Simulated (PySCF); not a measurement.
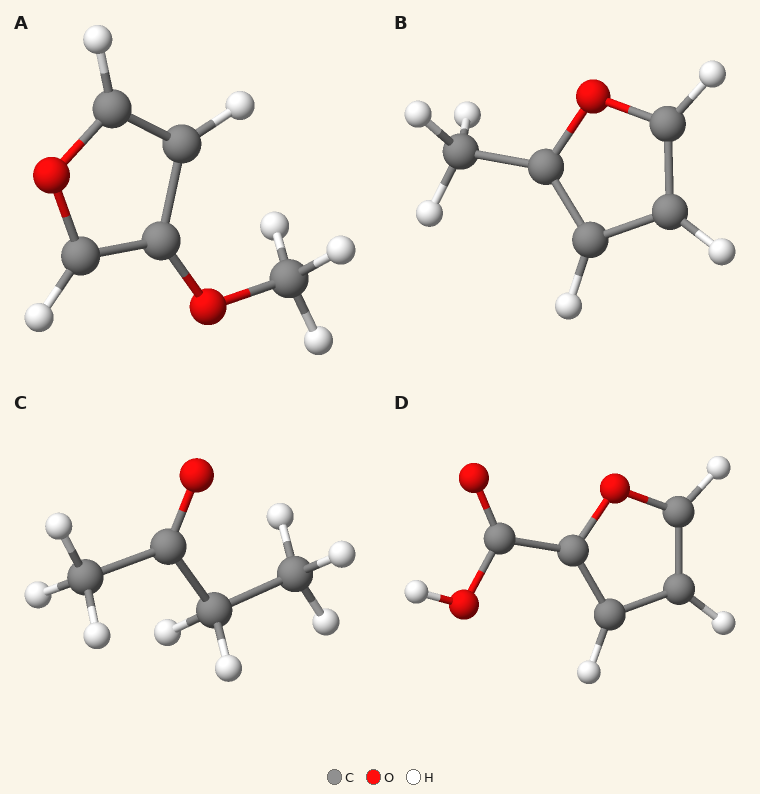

The picture comes from a calculation with PySCF.

```xyz
12
charge 0, multiplicity 1
C     1.8638    0.1838    0.3687
C     0.4163    0.0502    0.0847
C    -0.3890   -1.0158   -0.2014
C    -1.7085   -0.4898   -0.3784
C    -1.5997    0.8536   -0.1879
O    -0.3216    1.1852    0.0944
H     2.0385    0.6210    1.3648
H     2.3591    0.8358   -0.3688
H     2.3446   -0.8023    0.3348
H    -0.0744   -2.0545   -0.2760
H    -2.6158   -1.0400   -0.6179
H    -2.3133    1.6728   -0.2171
```

**Which panel shows the molecule in this file?**

B. The file holds C5H6O, `Cc1ccco1`.

Timing: 4 timed runs behind this (inputs of 12 to 13 atoms) needed 15 to 69 s of wall time each, on one thread of Intel Xeon at 2.3 GHz (where recorded). Some hosts were shared with other jobs.
